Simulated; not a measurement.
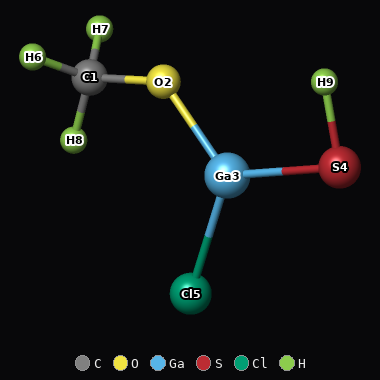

The system is CH4ClGaOS, SMILES C[O][Ga]([SH])[Cl]; the picture shows the reference structure. 
- The first coordinate is: angle C1–O2–Ga3; the second: dihedral C1–O2–Ga3–S4.
- Nothing is relaxed (all other coordinates rigid).
- The scan uses a 13 × 12 grid.
- Points are written as (first, second).
- Energies: kcal/mol, counted from the relaxed molecule at the same level.
- Energies and slopes of some neighbouring points disagree (a jump in structure or state, or too coarse a mesh).
- Level of theory: RKS PBE0-D4/def2-SVP.

Its coordinates:

```xyz
9

C     1.1087    0.9639    0.6378
O     0.3357   -0.2004    0.5198
Ga   -0.8994   -0.4882   -0.7124
S    -1.9839   -2.3764   -0.7092
Cl   -1.2706    1.0476   -2.1573
H     0.9474    1.4258    1.6273
H     2.1811    0.7157    0.5536
H     0.8758    1.7222   -0.1314
H    -1.2948   -2.8103    0.3718
```

Range: angle C1–O2–Ga3 from 80.4 to 170.4°; dihedral C1–O2–Ga3–S4 from −180 to 150°.

**Predict the map.**

The lowest grid point is at (125.4°, −180°), 0.0 kcal/mol from the relaxed molecule at the same level. Some other grid points that lie below all their computed neighbours, which need not make them true minima: (125.4°, 0°) (2.2 kcal/mol higher). The highest grid point, (80.4°, 0°), lies 118.0 kcal/mol above the lowest.

| dihedral C1–O2–Ga3–S4 ↓, angle C1–O2–Ga3 → | 80.4 | 87.9 | 95.4 | 102.9 | 110.4 | 117.9 | 125.4 | 132.9 | 140.4 | 147.9 | 155.4 | 162.9 | 170.4 |
| --- | --- | --- | --- | --- | --- | --- | --- | --- | --- | --- | --- | --- | --- |
| 150 | 61.9 | 34.4 | 18.1 | 8.9 | 4.0 | 1.8 | 1.1 | 1.5 | 2.5 | 3.8 | 5.2 | 6.6 | 7.6 |
| 120 | 35.9 | 21.3 | 13.4 | 8.7 | 5.9 | 4.2 | 3.5 | 3.6 | 4.1 | 5.1 | 6.1 | 7.1 | 7.9 |
| 90 | 31.2 | 19.3 | 13.3 | 9.7 | 7.3 | 5.8 | 5.0 | 4.9 | 5.3 | 5.9 | 6.7 | 7.5 | 8.1 |
| 60 | 40.1 | 24.0 | 15.1 | 9.8 | 6.7 | 5.0 | 4.4 | 4.4 | 5.0 | 5.8 | 6.8 | 7.6 | 8.2 |
| 30 | 71.8 | 42.4 | 23.6 | 12.4 | 6.3 | 3.5 | 2.7 | 3.0 | 3.9 | 5.2 | 6.4 | 7.4 | 8.1 |
| 0 | 118.0 | 75.0 | 42.5 | 20.8 | 9.1 | 3.8 | 2.2 | 2.4 | 3.4 | 4.8 | 6.2 | 7.3 | 8.1 |
| −30 | 71.9 | 42.4 | 23.6 | 12.4 | 6.3 | 3.5 | 2.7 | 3.0 | 3.9 | 5.2 | 6.4 | 7.4 | 8.1 |
| −60 | 40.1 | 24.0 | 15.1 | 9.8 | 6.7 | 5.0 | 4.4 | 4.4 | 5.0 | 5.8 | 6.8 | 7.6 | 8.2 |
| −90 | 31.2 | 19.3 | 13.3 | 9.7 | 7.3 | 5.7 | 5.0 | 4.9 | 5.3 | 5.9 | 6.7 | 7.5 | 8.1 |
| −120 | 35.9 | 21.3 | 13.4 | 8.7 | 5.8 | 4.2 | 3.5 | 3.6 | 4.1 | 5.1 | 6.1 | 7.1 | 7.9 |
| −150 | 61.9 | 34.4 | 18.1 | 8.9 | 4.0 | 1.8 | 1.1 | 1.5 | 2.5 | 3.8 | 5.2 | 6.6 | 7.6 |
| −180 | 89.8 | 48.5 | 23.7 | 10.2 | 3.5 | 0.7 | 0.0 | 0.5 | 1.7 | 3.2 | 4.8 | 6.3 | 7.5 |

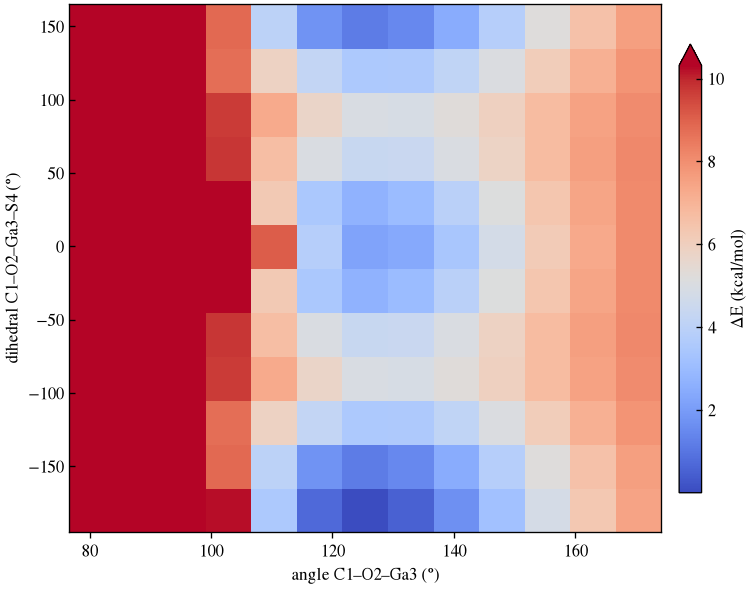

The picture shows one coloured cell a grid point, one colour for all values above the top of the scale.

The whole map (156 points run) took 34 min on 1 thread of Arm Neoverse N1 (shared host).
